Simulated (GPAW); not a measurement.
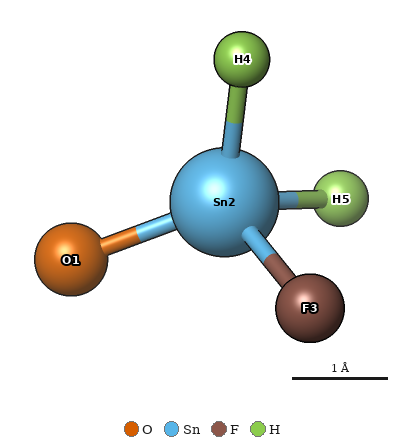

*The structure (ball-and-stick view, seen at a tilt; atoms are numbered from 1 in the order of the input). Sticks mark near contacts.*

Bond lengths as drawn: F–Sn 1.94 Å, H–Sn 1.70 Å and O–Sn 1.77 Å.

# Property calculation, with input and output: SnH₂OF

- system: SnH₂OF, multiplicity 2, SMILES [O][SnH2][F]
- method: WC/plane waves, UKS, scalar-relativistic datasets (GPAW 26.7.0)

The geometry comes from this level: GFN2-xTB.

Input file (run.py)
```python
import numpy as np
from ase import Atoms
from ase.units import Bohr, Debye
from gpaw import GPAW, PW, setup_paths
from gpaw.atom.configurations import parameters
from gpaw.atom.generator import Generator

# Structure
positions_bohr = np.array(
              [[ -1.527976,   0.927856,   3.140309],
               [  0.011055,  -0.028384,   0.320875],
               [ -1.655022,   1.210974,  -2.691102],
               [  0.187593,  -3.141726,  -0.461112],
               [  2.984350,   1.031280,  -0.308970]])
atoms = Atoms('OSnFHH', positions=positions_bohr * Bohr)
atoms.set_cell([14.0, 14.0, 14.0])
atoms.center()
atoms.set_initial_magnetic_moments([0.333333, 0.333333, 0.333333, 0.0, 0.0])

# No datasets are shipped for this functional: make them
for symbol in ['F', 'H', 'O', 'Sn']:
    Generator(symbol, xcname='WC', scalarrel=True, nofiles=True, txt=None).run(**parameters[symbol])
setup_paths.insert(0, '.')

# DFT calculator
calc = GPAW(mode={'name': 'pw', 'ecut': 450},
            xc='WC',
            occupations={'name': 'fermi-dirac', 'width': 0.0, 'fixmagmom': True},
            symmetry='off',
            maxiter=150,
            txt='-')
atoms.calc = calc

energy = atoms.get_potential_energy()
print(f'Energy: {energy:.5f} eV')
forces = atoms.get_forces()
print('Forces (eV/Ang)')
for symbol, f in zip(atoms.symbols, forces):
    print(f'{symbol:2} {f[0]:9.4f} {f[1]:9.4f} {f[2]:9.4f}')
dipole = atoms.get_dipole_moment() / Debye
print(f'Dipole                  {np.linalg.norm(dipole):.3f} D')
print('Moments:', atoms.get_magnetic_moments().round(3))

# Non-self-consistent energies
nsc = {}
for xc in ['HCTH407', 'GGA_X_OPTX+GGA_C_LYP', 'PBE', 'GGA_X_SOGGA11+GGA_C_SOGGA11', 'MGGA_X_R2SCAN+MGGA_C_R2SCAN', 'PBEsol', 'LDA_X+LDA_C_VWN', 'GGA_X_B88+GGA_C_PW91', 'MGGA_X_MS2+GGA_C_REGTPSS', 'GGA_XC_B97_D', 'GGA_X_PBEINT+GGA_C_PBEINT']:
    nsc[xc] = energy + calc.get_xc_difference(xc)
    print(f'{xc:32} {nsc[xc]:12.4f} eV')
```

Hardware: 1 thread of Arm Neoverse V1, 24 GiB of memory available, shared host.

Command:
```bash
python run.py
```

What the program printed
```
__  _  _
 | _ |_)|_||  |
 |__||  | ||/\| - 26.7.0

units:  Angstrom and eV
cores:  1
OpenMP: False

Versions:
  Python: 3.12.14
  ASE:    3.29.0
  Numpy:  2.5.5
  Scipy:  1.18.1
  Libxc:  7.0.0

        _gpaw.cpython-312-aarch64-linux-gnu.so

Input parameters:
  mode=PW(ecut=450),
  maxiter=150,
  occupations=Occupations(name='fermi-dirac', width=0.0, fixmagmom=True),
  symmetry=Symmetry(point_group=False, time_reversal=False),
  xc=XC(name='WC')

Diagonalizing LCAO Hamiltonian
Converting LCAO to pw mode
          .---------------------------------.
         /|                                 |
        / |                                 |
       /  |                                 |
      /   |                                 |
     /    |                                 |
    /     |                                 |
   /      |                                 |
  /       |                                 |
 *        |                                 |
 |        |         O                       |
 |        |                                 |
 |        |                                 |
 |        |           Sn  H                 |
 |        |         FH                      |
 |        |                                 |
 |        |                                 |
 |        .---------------------------------.
 |       /                                 /
 |      /                                 /
 |     /                                 /
 |    /                                 /
 |   /                                 /
 |  /                                 /
 | /                                 /
 |/                                 /
 *---------------------------------*

Atoms  # Å, Bohr magnetons
|   | symbol |        x |        y |        z |    initial magnetic moments |
|---|--------|----------|----------|----------|-----------------------------|
| 0 |      O | 5.839705 | 8.001855 | 8.542925 | ( 0.0000,  0.0000,  0.3333) |
| 1 |     Sn | 6.654125 | 7.495835 | 7.050945 | ( 0.0000,  0.0000,  0.3333) |
| 2 |      F | 5.772475 | 8.151675 | 5.457075 | ( 0.0000,  0.0000,  0.3333) |
| 3 |      H | 6.747545 | 5.848325 | 6.637135 | ( 0.0000,  0.0000,  0.0000) |
| 4 |      H | 8.227525 | 8.056585 | 6.717645 | ( 0.0000,  0.0000,  0.0000) |

Unit cell  # Å
| periodic |         x |         y |         z |   lengths |    angles |
|----------|-----------|-----------|-----------|-----------|-----------|
|       no | 14.000000 |  0.000000 |  0.000000 | 14.000000 | 90.000000 |
|       no |  0.000000 | 14.000000 |  0.000000 | 14.000000 | 90.000000 |
|       no |  0.000000 |  0.000000 | 14.000000 | 14.000000 | 90.000000 |

Number of symmetries: 1
Symmetry operations  # r_c * U_cc + t_c -> r_c
|   | kind |            matrix            |
|---|------|------------------------------|
| 0 |  E   |  1, 0, 0,  0, 1, 0,  0, 0, 1 |

BZ-sampling:
  Number of BZ points: 1
  Number of IBZ points: 1

  Monkhorst-Pack size: [1, 1, 1]
  Monkhorst-Pack shift: [0, 0, 0]

K-points  # in reciprocal-cell coordinates
|   |                                coordinates |     weight |
|---|--------------------------------------------|------------|
| 0 | (  0.00000000,   0.00000000,   0.00000000) | 1.00000000 |

Plane wave coefficients: 29795
Cutoff: 450.00000000000006 eV

Spin-components: 2 (collinear spins)
Bands:           19
Projectors:      22
Spin-degeneracy: 1
Datatype:        float64

  Storage: CPU
  Wave functions: 18_115_360 bytes (18_115_360 per core)
  Projectors: 15_731_760 bytes (15_731_760 per core)

Parallelization:
  kpt:    1
  domain: 1
  band:   1

Density:
  Valence electrons: 29.0
  Components: 2
  Grid points: [70 70 70]
  Charge: 0.0  # |e|

Potential:
  Grid points: [70 70 70]

species:
  O:
    name:    Oxygen
    Z:       8.0
    valence: 6
    core:    2
    charge:  0.0  # [|e|]
    file:    O.WC
    compensation charges:
      type: gauss
      rc: 0.21  # [Å]
      lmax: 2
    cutoffs:
      filter: 1.17  # [Å]
      core: 0.83  # [Å]
    projectors
    | kind |    occ | energy [eV] | rcut [Å] |
    |------|--------|-------------|----------|
    |   2s |  2.000 |     -23.826 |    0.688 |
    |   2p |  4.000 |      -9.000 |    0.598 |
    |    s |        |       3.386 |    0.688 |
    |    p |        |      18.211 |    0.598 |
    |    d |        |       0.000 |    0.619 |

    Using partial waves for O as LCAO basis

  Sn:
    name:    Tin
    Z:       50.0
    valence: 14
    core:    36
    charge:  0.0  # [|e|]
    file:    Sn.WC
    compensation charges:
      type: gauss
      rc: 0.38  # [Å]
      lmax: 2
    cutoffs:
      filter: 2.23  # [Å]
      core: 2.35  # [Å]
    projectors
    | kind |    occ | energy [eV] | rcut [Å] |
    |------|--------|-------------|----------|
    |   5s |  2.000 |     -10.598 |    1.201 |
    |   5p |  2.000 |      -3.707 |    1.270 |
    |   4d | 10.000 |     -25.774 |    1.185 |
    |    s |        |      16.614 |    1.201 |
    |    p |        |      23.504 |    1.270 |
    |    d |        |       1.438 |    1.185 |

    Using partial waves for Sn as LCAO basis

  F:
    name:    Fluorine
    Z:       9.0
    valence: 7
    core:    2
    charge:  0.0  # [|e|]
    file:    F.WC
    compensation charges:
      type: gauss
      rc: 0.20  # [Å]
      lmax: 2
    cutoffs:
      filter: 1.14  # [Å]
      core: 0.74  # [Å]
    projectors
    | kind |    occ | energy [eV] | rcut [Å] |
    |------|--------|-------------|----------|
    |   2s |  2.000 |     -29.742 |    0.635 |
    |   2p |  5.000 |     -11.086 |    0.635 |
    |    s |        |      -2.530 |    0.635 |
    |    p |        |      16.125 |    0.635 |
    |    d |        |       0.000 |    0.635 |

    Using partial waves for F as LCAO basis

  H:
    name:    Hydrogen
    Z:       1.0
    valence: 1
    core:    0
    charge:  0.0  # [|e|]
    file:    H.WC
    compensation charges:
      type: gauss
      rc: 0.15  # [Å]
      lmax: 2
    cutoffs:
      filter: 0.85  # [Å]
      core: 0.53  # [Å]
    projectors
    | kind |    occ | energy [eV] | rcut [Å] |
    |------|--------|-------------|----------|
    |   1s |  1.000 |      -6.369 |    0.476 |
    |    s |        |      20.842 |    0.476 |
    |    p |        |       0.000 |    0.476 |

    Using partial waves for H as LCAO basis

Reference energy: -172762.558759  # eV

eigensolver:
  PPCG
  Converge bands: occupied
  niter=2

density mixing:
  MSR1-Mixer
  Pratt-step length: 0.05
  Maximum mixing coefficient: 0.75
  Old densities: 10
  SVD Regularization: 0.005
  Good broyden scale: 1.0
  Trust region scale: 1.0
  Backstep threshold: 4.0
  History deletion threshold: 6.0
  Fourier metric: weight=20.0, sigma=0.015

occupation numbers:
  Fixed magnetic moment: 1.000
  # Zero width

poisson solver:
  ecut: 3600.0000000000005  # eV

xc functional:
  name: WC with 2 nearest neighbor stencil

Initialization done in: 3.122 s

convergence criteria:
- Maximum [total energy] change in last 3 cyles: 0.0005 eV / valence electron
- Maximum integral of absolute [dens]ity change: 0.0001 electrons / valence electron
- Maximum integral of absolute [eigenst]ate change: 4e-08 eV^2 / valence electron
maximum number of iterations: 150

SCF iterations
|iter     |     time |      energy | eigst |  dens |  magmom |
|---------|----------|-------------|-------|-------|---------|
|iter:   1| 00:00:05 |  -20.120107 | +0.10 |       |  +0.9951|
|iter:   2| 00:00:09 |  -19.249008 | -1.21 | -0.78 |  +0.9953|
|iter:   3| 00:00:13 |  -17.983079 | -0.86 | -0.84 |  +0.9968|
|iter:   4| 00:00:17 |  -17.891986 | -1.34 | -1.06 |  +0.9985|
|iter:   5| 00:00:21 |  -17.924483 | -2.13 | -1.42 |  +0.9994|
|iter:   6| 00:00:25 |  -17.919188 | -2.65 | -1.69 |  +0.9997|
|iter:   7| 00:00:29 |  -17.924962c| -3.23 | -2.08 |  +1.0000|
|iter:   8| 00:00:34 |  -17.926037c| -3.82 | -2.51 |  +1.0000|
|iter:   9| 00:00:38 |  -17.926063c| -4.77 | -3.02 |  +1.0000|
|iter:  10| 00:00:42 |  -17.926067c| -5.88 | -3.52 |  +1.0000|
|iter:  11| 00:00:46 |  -17.926068c| -7.12 | -4.14c|  +1.0000|
|iter:  12| 00:00:50 |  -17.926068c| -7.63c| -4.64c|  +1.0000|

Converged in 12 steps
SCF loop duration: 46.797 s (3.900 s/step)
Energy contributions relative to reference atoms: (reference = -172762.558759)

Energy contributions:
  Kinetic:          32.935400
  Coulomb:         -30.266259
  Zero:             -0.051274
  External:          0.000000
  Xc:              -20.543935
  Entropy:           0.000000
  Spinorbit:         0.000000
  ----------------------------
  Free energy:     -17.926068
  Extrapolated:    -17.926068

dipole moment: (0.499741, -0.348477, 0.135178)  # |e|*Ang

Total magnetic moment: (0.000000, 0.000000, 0.999999)

Local magnetic moments
|        x |        y |         z |
|----------|----------|-----------|
| 0.000000 | 0.000000 |  0.418982 |  # O    0
| 0.000000 | 0.000000 | -0.005687 |  # Sn   1
| 0.000000 | 0.000000 |  0.002326 |  # F    2
| 0.000000 | 0.000000 |  0.044354 |  # H    3
| 0.000000 | 0.000000 |  0.045918 |  # H    4

Fermi levels: -7.940, -6.719
Eigenvalues  # (at kpt = [0.000, 0.000, 0.000])
| band index |      eig [eV] | occ [0-1] |      eig [eV] | occ [0-1] |
|------------|---------------|-----------|---------------|-----------|
|          0 |       -28.349 |     1.000 |       -28.338 |     1.000 |
|        ... |               |           |               |           |
|          6 |       -23.198 |     1.000 |       -22.306 |     1.000 |
|          7 |       -13.237 |     1.000 |       -13.018 |     1.000 |
|          8 |       -10.178 |     1.000 |        -9.627 |     1.000 |
|          9 |        -9.735 |     1.000 |        -9.420 |     1.000 |
|         10 |        -9.476 |     1.000 |        -9.172 |     1.000 |
|         11 |        -8.838 |     1.000 |        -8.174 |     1.000 |
|         12 |        -8.332 |     1.000 |        -8.125 |     1.000 |
|         13 |        -7.981 |     1.000 |        -7.499 |     1.000 |
|         14 |        -7.940 |     1.000 |        -6.719 |     0.000 |
|         15 |        -1.748 |     0.000 |        -1.511 |     0.000 |
|         16 |        -1.151 |     0.000 |        -1.087 |     0.000 |
|         17 |        -0.437 |     0.000 |        -0.373 |     0.000 |
|         18 |         0.315 |     0.000 |         0.496 |     0.000 |

Gap: 0.042 eV
Transition (v -> c):
  (s=0, k=0, n=13, [0.00, 0.00, 0.00]) -> (s=0, k=0, n=14, [0.00, 0.00, 0.00])
No difference between direct/indirect transitions
vacuum-level: 0.199  # V
Energy: -17.92607 eV

Forces  # eV/Ang
|        x |        y |        z |
|----------|----------|----------|
| -2.28180 |  1.35772 |  4.03587 |  # O    0
|  2.22440 | -1.35116 | -4.28202 |  # Sn   1
| -0.11765 |  0.19593 | -0.00003 |  # F    2
| -0.12485 | -0.33794 |  0.12139 |  # H    3
|  0.25506 |  0.22848 |  0.14834 |  # H    4

Force computation time: 0.961  # s
Forces (eV/Ang)
O    -2.2818    1.3577    4.0359
Sn    2.2244   -1.3512   -4.2820
F    -0.1177    0.1959   -0.0000
H    -0.1248   -0.3379    0.1214
H     0.2551    0.2285    0.1483
Dipole                  2.997 D
Moments: [ 0.419 -0.006  0.002  0.044  0.046]
HCTH407                             -155.6938 eV
GGA_X_OPTX+GGA_C_LYP                -114.4054 eV
PBE                                  -45.3190 eV
GGA_X_SOGGA11+GGA_C_SOGGA11          -68.4346 eV
MGGA_X_R2SCAN+MGGA_C_R2SCAN          -62.4453 eV
PBEsol                                43.9925 eV
LDA_X+LDA_C_VWN                      126.1220 eV
GGA_X_B88+GGA_C_PW91                 -75.6709 eV
MGGA_X_MS2+GGA_C_REGTPSS             -44.1209 eV
GGA_XC_B97_D                        -152.3512 eV
GGA_X_PBEINT+GGA_C_PBEINT             40.1454 eV
```

Summary

```csv
quantity,value
outcome,converged
energy relative to the program's reference atoms,−17.9261 eV
largest force,5.011 eV/Å
dipole moment,3.00 D
wall time,76 s
peak memory,1.3 GiB
```

Remarks

Further notes kept with the run: datasets made with stock radii, not tested.
